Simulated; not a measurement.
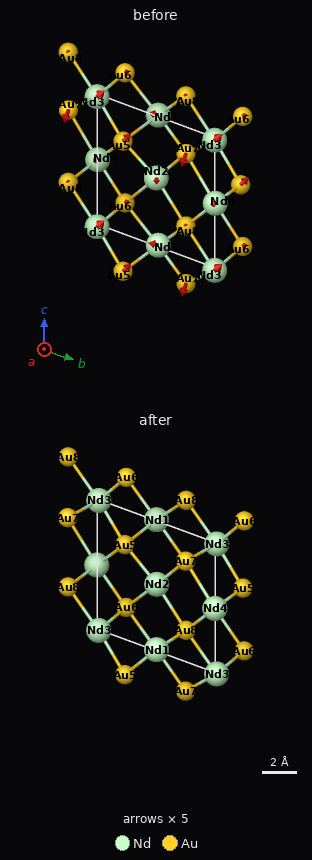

The structure of solid NdAu (a generated structure, set up in P1) (coarse preliminary run) before (top) and after (bottom) a relaxation, at one scale. The red arrows give the displacements (the part carried along by the change of the cell is left out), 5 times their true length.

A ball-and-stick model of the cell of the calculation, reduced to other axes, seen along the a axis. Lengths and directions refer to the drawn axes.

Theory: DFT PBE, scalar-relativistic, plane waves, PAW; 4f electrons in the core of a trivalent norm-conserving potential.

The input:
```yaml
crystal:
  lattice:
    - [3.0532761468, 3.078657041, -0.0043592142]
    - [3.1308298344, -3.164929157, 6.3081423355]
    - [2.9696884158, -2.9863508818, -6.1382824886]
  atoms:
    - { symbol: Nd, position: [0.4845953159, 0.9884558899, 0.4798783826] }
    - { symbol: Nd, position: [-0.0114821335, 0.4770561545, 0.496396058] }
    - { symbol: Nd, position: [0.0390250956, 0.0202887954, -0.0003848255] }
    - { symbol: Nd, position: [0.5125900698, 0.5035005729, -0.0047486772] }
    - { symbol: Au, position: [-0.0139965506, 0.2884838565, 0.7788911456] }
    - { symbol: Au, position: [0.5231937988, 0.7570682784, 0.7616385757] }
    - { symbol: Au, position: [0.4711747835, 0.2038769499, 0.2433194836] }
    - { symbol: Au, position: [-0.0051003794, 0.7612695024, 0.2450098573] }
basis:
  ecutwfc: 660
kpoints:
  mp_grid: { grid: [6, 4, 4] }
hamiltonian:
  xc: pbe
  pseudopotentials:
    kind: paw
    paw: { Nd: "pseudopotentials/pbe/nc/lanthanide_3plus/Nd.nc.paw" }
scf:
  occupations: { method: gaussian, width: 0.2 }
  lower_state_search: "off"
output:
  forces: true
  stress: true
  eigenvalues: true
relax:
  adjacent_minimum: "off"
  f_tol: 0.025
  max_steps: 60
  cell: { stress_tol: 0.25 }
```

Launched with:
```bash
dft run input.yaml --threads 1 --pin off --max-ram 2560MiB --backend cpu --events-out ev --progress --plain --runs-dir out
```

**Summarise the run.**

The run was cut off at its time limit before the relaxation converged, so the last structure is only a point on the way. The energy falls by 0.722 eV per cell of the calculation in 1 geometry step. The largest force component goes from 2.2 to 0.38 eV/Å. Pressure: 1.43 GPa at the start and −0.77 GPa at the end. The largest move relative to the cell is that of Au7, 0.20 Å along [−3 −1 −3]. Largest moves by element: Au 0.20 Å, Nd 0.15 Å. The volume changes by +0.7 %, with a 4.336 → 4.353 Å (+0.4 %), b 7.444 → 7.463 Å (+0.2 %), c 7.721 → 7.717 Å (−0.1 %), α 110.3° → 110.2°, γ 90.2° → 90.0°. Among the contacts that change: Nd3–Au7 2.640 → 2.953 Å, Nd1–Au7 2.812 → 3.003 Å, Nd4–Au5 2.787 → 2.978 Å, Nd1–Au5 3.392 → 3.238 Å. Among the angles between lasting bonds that change: Nd2–Au7–Nd3 165.9° → 172.8°, Au6–Nd3–Au7 80.8° → 86.7°, Nd3–Au7–Nd3 97.7° → 91.7°. The space group stays P1 (No. 1). The run took 5.9 min on 1 thread of Arm Neoverse V2, on a shared host, peak memory 1.3 GiB.
